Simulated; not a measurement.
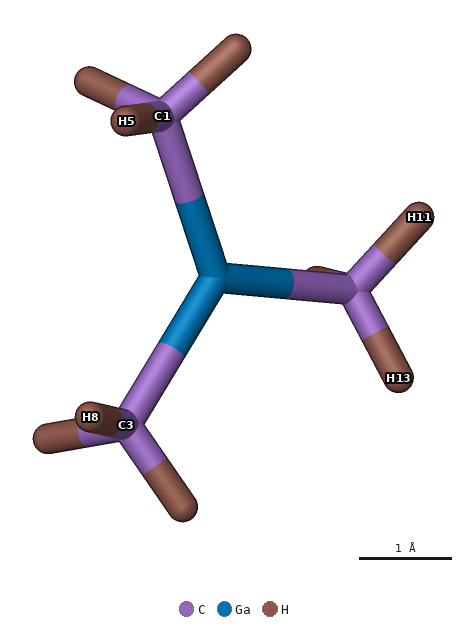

Fig. 1: The starting structure (stick view, seen at a tilt; atoms are numbered from 1 in the order of the input). Sticks mark near contacts.

C3H9Ga (charge −1): geometry relaxation

System: C3H9Ga, charge −1, multiplicity 2.
Method: wB97X-V/def2-SVP, UKS.

The geometry comes from this level: PBE0-D4/def2-TZVP. Figures and captions count atoms from 1; the log counts them from 0 in places.

Input:
```yaml
crystal:
  periodic: [false, false, false]
  atoms:
    - symbol: C
      position_ang: [-0.386610, 1.662740, -0.990030]
    - symbol: Ga
      position_ang: [0.030950, -0.015220, -0.033330]
    - symbol: C
      position_ang: [1.404300, -0.017040, 1.387570]
    - symbol: C
      position_ang: [-0.984810, -1.662120, -0.433110]
    - symbol: H
      position_ang: [0.495980, 2.295540, -1.105570]
    - symbol: H
      position_ang: [-1.118900, 2.235600, -0.410630]
    - symbol: H
      position_ang: [-0.822360, 1.479540, -1.974110]
    - symbol: H
      position_ang: [2.207150, 0.693340, 1.179140]
    - symbol: H
      position_ang: [1.838150, -1.007150, 1.540450]
    - symbol: H
      position_ang: [0.944020, 0.286540, 2.334210]
    - symbol: H
      position_ang: [-1.317660, -1.695390, -1.472580]
    - symbol: H
      position_ang: [-1.882270, -1.692900, 0.194460]
    - symbol: H
      position_ang: [-0.407960, -2.563490, -0.216480]
basis:
  gaussian:
    orbitals: def2-SVP
total_charge: -1
magnetization:
  spin_polarized: true
  initial_magnetization: 1
hamiltonian:
  xc: {name: wB97X-V}
relax: {}
```

Hardware: 8 threads of AMD EPYC (Zen 5), 32 GiB of memory available, shared host.

Command:
```bash
dft run run.yaml --threads 8 --pin off --max-ram 17400MiB --events-out events.jsonl --progress --plain --runs-dir runs
```

The program's output:
```
The last accepted step is kept in runs//last_step.txt (removed where the run ends without a failure and the disk answers)
Functional definition: wB97X-V
  name "wB97X-V"
  parameter omega = 0.3/bohr
  parameter cx = 0.167
  parameter cx1 = 0.603
  parameter cx2 = 1.194
  parameter css0 = 0.556
  parameter css1 = -0.257
  parameter cos0 = 1.219
  parameter cos1 = -1.850
  parameter b = 6.0
  parameter c = 0.01
  exchange = spin_sum(e_x_unif_sr(omega)*poly(b97_u_x, 1 - cx, cx1, cx2)) + cx*exact_x_sr(omega) + exact_x_lr(omega)
  correlation = spin_sum(e_c_pw_same_spin*poly(b97_u_same, css0, css1))
      + integral(e_c_pw_opposite_spin*poly(b97_u_opposite, cos0, cos1)) + vv10(b, c)
1323 factors; integrals over basis functions are off by at most 3.2e-4 eV
412 factors; integrals over basis functions are off by at most 4.3e-7 eV
mean field evaluation 1: about -55614.9070 eV, gradient 2.8e1 eV
mean field evaluation 2: about -55616.7262 eV, gradient 2.3e1 eV
mean field evaluation 4: about -55618.7855 eV, gradient 1.7e0 eV
mean field evaluation 8: about -55618.5682 eV, gradient 1.1e0 eV
mean field evaluation 16: about -55620.0051 eV, gradient 1.3e-3 eV
mean field -55620.00511514 eV, -2043.9974873878 hartree, gradient 8.2e-6 eV, S^2 0.753633; 2 other end points of the search recorded, 0 dependent functions left out
the calculation of the forces begins
reference -55620.00511435 eV, -2043.9974873590 hartree; 30, 29 occupied and 89, 90 virtual orbitals, 1323 factors
relax step   1: F+E_penalty+E_count = -55620.00511514 eV  Δ(F+E_penalty+E_count) = +0.000e0 eV  max|allowed force component| = 7.189e-1 eV/Å  Δτ_max = 0.0000 Å  (68 SCF iters, accepted)
these checks for a lower state are left out or cut short: starts, cluster_reference, orbital_swaps, neighbouring_geometries, increment
1323 factors; integrals over basis functions are off by at most 3.5e-4 eV
412 factors; integrals over basis functions are off by at most 4.2e-7 eV
mean field -55620.32274642 eV, -2044.0091601220 hartree, gradient 7.6e-5 eV, S^2 0.751874; 0 other end points of the search recorded, 0 dependent functions left out
[... from here on the field's lines of each further geometry are left out, up to the last ...]
relax step   2: F+E_penalty+E_count = -55620.32274642 eV  Δ(F+E_penalty+E_count) = -3.176e-1 eV  max|allowed force component| = 1.141e0 eV/Å  Δτ_max = 0.1065 Å  (36 SCF iters, accepted)
relax step   3: F+E_penalty+E_count = -55620.54619337 eV  Δ(F+E_penalty+E_count) = -2.234e-1 eV  max|allowed force component| = 3.435e-1 eV/Å  Δτ_max = 0.1948 Å  (35 SCF iters, accepted)
relax step   4: F+E_penalty+E_count = -55620.61351887 eV  Δ(F+E_penalty+E_count) = -6.733e-2 eV  max|allowed force component| = 3.376e-1 eV/Å  Δτ_max = 0.0688 Å  (29 SCF iters, accepted)
relax step   5: F+E_penalty+E_count = -55620.75291542 eV  Δ(F+E_penalty+E_count) = -1.394e-1 eV  max|allowed force component| = 2.478e-1 eV/Å  Δτ_max = 0.2000 Å  (32 SCF iters, accepted)
relax step   6: F+E_penalty+E_count = -55620.81205272 eV  Δ(F+E_penalty+E_count) = -5.914e-2 eV  max|allowed force component| = 1.532e-1 eV/Å  Δτ_max = 0.1849 Å  (32 SCF iters, accepted)
relax step   7: F+E_penalty+E_count = -55620.82495260 eV  Δ(F+E_penalty+E_count) = -1.290e-2 eV  max|allowed force component| = 1.651e-1 eV/Å  Δτ_max = 0.1718 Å  (32 SCF iters, accepted)
relax step   8: F+E_penalty+E_count = -55620.83238489 eV  Δ(F+E_penalty+E_count) = -7.432e-3 eV  max|allowed force component| = 4.860e-2 eV/Å  Δτ_max = 0.0335 Å  (29 SCF iters, accepted)
relax step   9: F+E_penalty+E_count = -55620.83277605 eV  Δ(F+E_penalty+E_count) = -3.912e-4 eV  max|allowed force component| = 4.700e-2 eV/Å  Δτ_max = 0.0137 Å  (31 SCF iters, accepted)
the calculation of the forces begins
reference -55620.83302650 eV, -2044.0279125691 hartree; 30, 29 occupied and 89, 90 virtual orbitals, 1323 factors
relax step  10: F+E_penalty+E_count = -55620.83302756 eV  Δ(F+E_penalty+E_count) = -2.515e-4 eV  max|allowed force component| = 4.003e-3 eV/Å  Δτ_max = 0.0069 Å  (28 SCF iters, accepted)
1323 factors; integrals over basis functions are off by at most 3.6e-4 eV
412 factors; integrals over basis functions are off by at most 3.5e-7 eV
mean field evaluation 96: about -55620.8330 eV, gradient 2.5e-5 eV
```

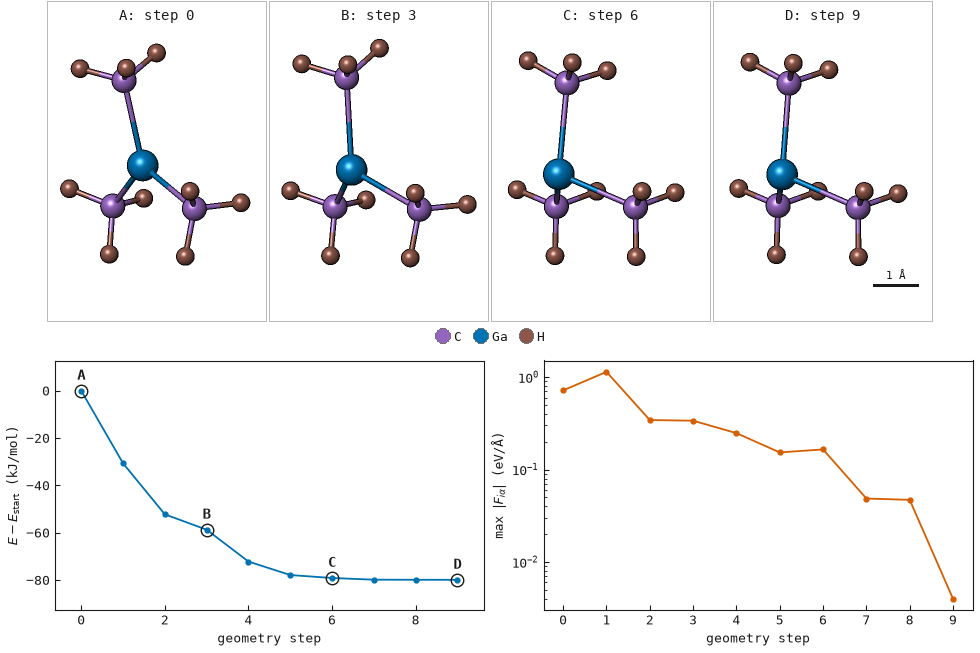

Fig. 2: Frames of the relaxation (ball-and-stick view, seen at a tilt) above the curves, on which the letters mark them (the first geometry is step 0 here and step 1 in the log).

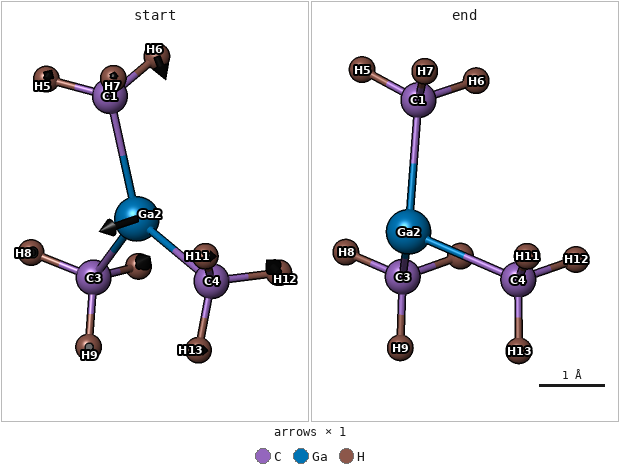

Fig. 3: Before (left) and after (right) the relaxation, at one scale (ball-and-stick view, seen at a tilt). The black arrows give the displacements, at true length. The atom that moves furthest after the best rigid fit is Ga2 (0.73 Å). Largest moves by element: Ga 0.73 Å, H 0.42 Å, C 0.07 Å. Among the contacts that change: C1–Ga2 1.976 → 2.054 Å, C1–H6 1.096 → 1.110 Å, C1–H5 1.092 → 1.107 Å. Among the angles that change: C1–Ga2–C3 119.7° → 108.2°. The energy falls by 79.9 kJ/mol in 9 geometry steps. The largest force component goes from 0.72 to 0.004 eV/Å. (Atoms are counted from 1 in the order of the input.)

```
mean field -55620.83302756 eV, -2044.0279126082 hartree, gradient 1.4e-5 eV, S^2 0.750905; 1 other end points of the search recorded, 0 dependent functions left out
the calculation of the forces begins
reference -55620.83302650 eV, -2044.0279125691 hartree; 30, 29 occupied and 89, 90 virtual orbitals, 1323 factors
Total energy: -55620.83302650 eV, -2044.0279125691 hartree
Atom 0 at    -0.347057     1.607083    -0.994316 Å, force     0.003384    -0.002403    -0.002342 eV/Å
Atom 1 at     0.533175    -0.190948    -0.535535 Å, force    -0.000993    -0.000264     0.000304 eV/Å
Atom 2 at     1.394218    -0.027149     1.321850 Å, force     0.002032    -0.001143    -0.004003 eV/Å
Atom 3 at    -0.940481    -1.617954    -0.434569 Å, force     0.003786     0.000432    -0.002495 eV/Å
Atom 4 at     0.384417     2.436661    -1.039173 Å, force    -0.000336     0.000610     0.000852 eV/Å
Atom 5 at    -1.099157     1.876930    -0.223403 Å, force    -0.002109     0.001121     0.001434 eV/Å
Atom 6 at    -0.873637     1.582859    -1.967686 Å, force    -0.000331     0.000324    -0.000041 eV/Å
Atom 7 at     2.184934     0.746776     1.354513 Å, force    -0.000436     0.000809     0.000766 eV/Å
Atom 8 at     1.852198    -0.976574     1.659748 Å, force     0.000045     0.000036     0.000425 eV/Å
Atom 9 at     0.631352     0.254084     2.077972 Å, force    -0.001442     0.000420     0.002393 eV/Å
Atom 10 at    -1.477595    -1.738646    -1.394901 Å, force    -0.000825     0.000087     0.000287 eV/Å
Atom 11 at    -1.696775    -1.339915     0.329286 Å, force    -0.002286     0.000182     0.001837 eV/Å
Atom 12 at    -0.545615    -2.613217    -0.153797 Å, force    -0.000490    -0.000210     0.000583 eV/Å
Dipole moment:    -0.167126     0.060196     0.168107 e Å
```

Trajectory as extended XYZ (Å, eV, eV/Å), 10 frames, from step=1 to step=10:
```
13
Properties=species:S:1:pos:R:3:forces:R:3 step=1 energy=-55620.00511
C    -0.3866    1.6627   -0.9900   -0.3443   0.2492   0.3602
Ga    0.0309   -0.0152   -0.0333    0.6940  -0.2884  -0.7189
C     1.4043   -0.0170    1.3876   -0.2935   0.1879   0.4372
C    -0.9848   -1.6621   -0.4331   -0.4463   0.0519   0.3465
H     0.4960    2.2955   -1.1056    0.3601   0.2460  -0.1281
H    -1.1189    2.2356   -0.4106   -0.2904   0.4308   0.0103
H    -0.8224    1.4795   -1.9741   -0.1235  -0.0603  -0.4412
H     2.2071    0.6933    1.1791    0.3813   0.2304  -0.0974
H     1.8381   -1.0071    1.5405    0.2382  -0.3935   0.0309
H     0.9440    0.2865    2.3342    0.0843   0.0795   0.5067
H    -1.3177   -1.6954   -1.4726   -0.0854  -0.0690  -0.4430
H    -1.8823   -1.6929    0.1945   -0.4229  -0.2789   0.1189
H    -0.4080   -2.5635   -0.2165    0.2485  -0.3855   0.0178
13
Properties=species:S:1:pos:R:3:forces:R:3 step=2 energy=-55620.32275
C    -0.4074    1.7021   -0.9899   -0.3814   0.1653   0.3615
Ga    0.0967   -0.0386   -0.0993    1.1406  -0.3829  -1.1314
C     1.4148   -0.0082    1.4301   -0.3528   0.1348   0.4037
C    -1.0224   -1.6877   -0.4246   -0.4072   0.1108   0.3819
H     0.4877    2.3303   -1.1261    0.1097   0.0068  -0.0083
H    -1.1502    2.3243   -0.4555   -0.1277   0.1454   0.0368
H    -0.8229    1.5045   -1.9912   -0.0176  -0.0506  -0.1068
H     2.2373    0.6904    1.2063    0.0578   0.0541  -0.0756
H     1.8613   -1.0071    1.5601    0.0447  -0.1089  -0.0258
H     1.0091    0.2885    2.4159   -0.0093   0.0351   0.1939
H    -1.3362   -1.7272   -1.4801    0.0140   0.0259  -0.1095
H    -1.9434   -1.7793    0.1821   -0.1682  -0.0765   0.0730
H    -0.4245   -2.5921   -0.2277    0.0975  -0.0594   0.0066
13
Properties=species:S:1:pos:R:3:forces:R:3 step=3 energy=-55620.54619
C    -0.4250    1.7334   -0.9879   -0.1282   0.0758   0.0046
Ga    0.2304   -0.0855   -0.2331    0.2833  -0.0373  -0.2489
C     1.4212   -0.0005    1.4647   -0.0213  -0.0132   0.1427
C    -1.0537   -1.7065   -0.4159   -0.1193  -0.0394   0.0817
H     0.4701    2.3749   -1.1437   -0.1187  -0.1020   0.0555
H    -1.1804    2.3760   -0.4676    0.1732  -0.3200   0.0373
H    -0.8333    1.5380   -2.0041    0.0386   0.0315   0.1489
H     2.2653    0.6906    1.2476   -0.1509  -0.0812   0.0192
H     1.8823   -1.0046    1.5923   -0.0738   0.1314  -0.0003
H     1.0315    0.2933    2.4729   -0.1145  -0.0500  -0.3435
H    -1.3660   -1.7629   -1.4818    0.0347   0.0348   0.1528
H    -1.9897   -1.8220    0.1885    0.2811   0.2293  -0.0458
H    -0.4526   -2.6242   -0.2320   -0.0841   0.1401  -0.0042
13
Properties=species:S:1:pos:R:3:forces:R:3 step=4 energy=-55620.61352
C    -0.4180    1.7222   -0.9913   -0.0823   0.0627  -0.0083
Ga    0.2782   -0.1007   -0.2801    0.1576  -0.0148  -0.1352
C     1.4207   -0.0050    1.4518    0.0024  -0.0060   0.0999
C    -1.0417   -1.6990   -0.4191   -0.0807  -0.0393   0.0473
H     0.4595    2.3893   -1.1426   -0.1306  -0.1025   0.0549
H    -1.1768    2.3251   -0.4308    0.1824  -0.2998   0.0063
H    -0.8431    1.5504   -2.0052    0.0409   0.0266   0.1590
H     2.2662    0.6941    1.2654   -0.1547  -0.0874   0.0273
H     1.8857   -1.0038    1.6073   -0.0835   0.1380  -0.0048
H     0.9795    0.2930    2.4367   -0.0773  -0.0559  -0.3376
H    -1.3796   -1.7693   -1.4767    0.0337   0.0336   0.1622
H    -1.9653   -1.7652    0.2103    0.2817   0.1991  -0.0674
H    -0.4654   -2.6311   -0.2258   -0.0895   0.1458  -0.0035
13
Properties=species:S:1:pos:R:3:forces:R:3 step=5 energy=-55620.75291
C    -0.3939    1.6779   -0.9998   -0.0825   0.0376   0.0653
Ga    0.4008   -0.1427   -0.4026   -0.0470   0.0202   0.0526
C     1.4163   -0.0139    1.4013   -0.0559   0.0549   0.0844
C    -0.9954   -1.6741   -0.4290   -0.0800  -0.0120   0.0740
H     0.4250    2.4137   -1.1235    0.0101  -0.0117   0.0218
H    -1.1467    2.1630   -0.3330    0.1369  -0.2174   0.0024
H    -0.8766    1.5922   -1.9950    0.0284  -0.0616   0.0483
H     2.2561    0.7063    1.3205   -0.0615  -0.0108  -0.0339
H     1.8788   -0.9903    1.6472   -0.0263  -0.0180  -0.0332
H     0.8363    0.2884    2.3063   -0.0506  -0.0337  -0.2478
H    -1.4158   -1.7772   -1.4488    0.0060   0.0372  -0.0076
H    -1.8708   -1.5957    0.2586    0.1922   0.1414  -0.0398
H    -0.5142   -2.6476   -0.2023    0.0301   0.0739   0.0134
13
Properties=species:S:1:pos:R:3:forces:R:3 step=6 energy=-55620.81205
C    -0.3605    1.6475   -0.9903    0.1471  -0.0455  -0.1532
Ga    0.4899   -0.1692   -0.4890   -0.0998   0.0989   0.1308
C     1.4039   -0.0222    1.3603    0.1235  -0.1325  -0.1330
C    -0.9679   -1.6391   -0.4395    0.1145   0.0106  -0.1313
H     0.3830    2.4641   -1.1034   -0.0048  -0.1167   0.0515
H    -1.1156    2.0052   -0.2648   -0.0681  -0.0422   0.1282
H    -0.8734    1.5610   -1.9669   -0.0511   0.0144  -0.0319
H     2.2300    0.7159    1.3584   -0.0332   0.0196  -0.0477
H     1.8559   -0.9902    1.6566   -0.0326   0.0143  -0.0015
H     0.7182    0.2719    2.1775   -0.1445   0.0311   0.0245
H    -1.4664   -1.7810   -1.4204    0.0549   0.0779   0.0341
H    -1.7708   -1.4452    0.2976   -0.0369   0.0928   0.0945
H    -0.5264   -2.6189   -0.1761    0.0309  -0.0228   0.0351
13
Properties=species:S:1:pos:R:3:forces:R:3 step=7 energy=-55620.82495
C    -0.3558    1.6079   -1.0106    0.0469   0.1604   0.1277
Ga    0.5570   -0.1783   -0.5488   -0.0987  -0.1181   0.0229
C     1.3969   -0.0483    1.3264   -0.0048   0.1497   0.0697
C    -0.9278   -1.6035   -0.4309   -0.0846   0.0103  -0.0307
H     0.3641    2.4542   -1.0678   -0.1238  -0.1230   0.0323
H    -1.0977    1.8593   -0.2149    0.1139  -0.0107  -0.1651
H    -0.9012    1.5842   -1.9763    0.0322  -0.0474   0.0867
H     2.1922    0.7251    1.3750   -0.0869  -0.0562   0.0296
H     1.8512   -0.9985    1.6774   -0.0912   0.0698  -0.0708
H     0.6111    0.2391    2.0654    0.1613  -0.0588  -0.0964
H    -1.4717   -1.7356   -1.3907    0.0372   0.0334   0.1168
H    -1.6801   -1.3050    0.3382    0.1218  -0.0696  -0.1376
H    -0.5384   -2.6008   -0.1424   -0.0233   0.0601   0.0149
13
Properties=species:S:1:pos:R:3:forces:R:3 step=8 energy=-55620.83239
C    -0.3477    1.6057   -0.9922   -0.0435   0.0354  -0.0142
Ga    0.5373   -0.1891   -0.5378   -0.0218   0.0212   0.0286
C     1.3923   -0.0259    1.3210    0.0044  -0.0070   0.0486
C    -0.9368   -1.6149   -0.4353   -0.0265  -0.0129   0.0268
H     0.3810    2.4374   -1.0472   -0.0038  -0.0069   0.0012
H    -1.0992    1.8817   -0.2199    0.0427  -0.0298  -0.0395
H    -0.8775    1.5716   -1.9643   -0.0009   0.0174   0.0170
H     2.1888    0.7425    1.3622   -0.0151  -0.0114  -0.0099
H     1.8438   -0.9816    1.6506    0.0032   0.0109   0.0212
H     0.6299    0.2544    2.0807    0.0321  -0.0187  -0.0482
H    -1.4746   -1.7375   -1.3953    0.0050  -0.0022   0.0053
H    -1.6943   -1.3338    0.3285    0.0341  -0.0099  -0.0301
H    -0.5430   -2.6103   -0.1510   -0.0099   0.0137  -0.0067
13
Properties=species:S:1:pos:R:3:forces:R:3 step=9 energy=-55620.83278
C    -0.3477    1.6085   -0.9950   -0.0089   0.0021   0.0086
Ga    0.5288   -0.1887   -0.5307    0.0462  -0.0177  -0.0470
C     1.3954   -0.0274    1.3232   -0.0096   0.0017   0.0082
C    -0.9400   -1.6194   -0.4360   -0.0087   0.0048   0.0101
H     0.3839    2.4377   -1.0437    0.0011  -0.0046   0.0016
H    -1.0974    1.8804   -0.2227   -0.0102   0.0113   0.0029
H    -0.8773    1.5824   -1.9668    0.0040  -0.0039   0.0030
H     2.1890    0.7435    1.3549   -0.0020   0.0001  -0.0035
H     1.8495   -0.9783    1.6625   -0.0031   0.0029  -0.0061
H     0.6338    0.2579    2.0788   -0.0010   0.0022   0.0157
H    -1.4765   -1.7400   -1.3967    0.0039   0.0030   0.0011
H    -1.6969   -1.3422    0.3273   -0.0142  -0.0061   0.0062
H    -0.5446   -2.6144   -0.1550    0.0026   0.0042  -0.0010
13
Properties=species:S:1:pos:R:3:forces:R:3 step=10 energy=-55620.83303
C    -0.3471    1.6071   -0.9943    0.0034  -0.0024  -0.0023
Ga    0.5332   -0.1909   -0.5355   -0.0010  -0.0003   0.0003
C     1.3942   -0.0271    1.3218    0.0020  -0.0011  -0.0040
C    -0.9405   -1.6180   -0.4346    0.0038   0.0004  -0.0025
H     0.3844    2.4367   -1.0392   -0.0003   0.0006   0.0009
H    -1.0992    1.8769   -0.2234   -0.0021   0.0011   0.0014
H    -0.8736    1.5829   -1.9677   -0.0003   0.0003   0.0000
H     2.1849    0.7468    1.3545   -0.0004   0.0008   0.0008
H     1.8522   -0.9766    1.6597    0.0000   0.0000   0.0004
H     0.6314    0.2541    2.0780   -0.0014   0.0004   0.0024
H    -1.4776   -1.7386   -1.3949   -0.0008   0.0001   0.0003
H    -1.6968   -1.3399    0.3293   -0.0023   0.0002   0.0018
H    -0.5456   -2.6132   -0.1538   -0.0005  -0.0002   0.0006
```

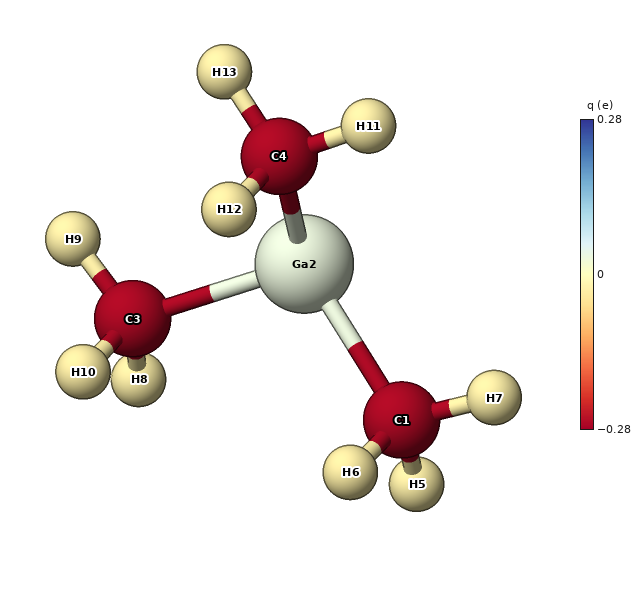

Fig. 4: Mulliken charges, as the colour of each atom (ball-and-stick view, seen at a tilt; atoms are numbered from 1 in the order of the input; Mulliken charges depend strongly on the basis). By element: C −0.27, Ga +0.03 and H −0.03 to −0.02 e.

Key numbers:

```csv
quantity,value
outcome,converged
total energy,−2044.027913 hartree
basis functions,119
largest force,0.005 eV/Å
⟨S²⟩,0.751
SCF solution under orbital rotations,stable
wall time,20 s (CPU time 2.4 min)
peak memory,0.68 GiB
```
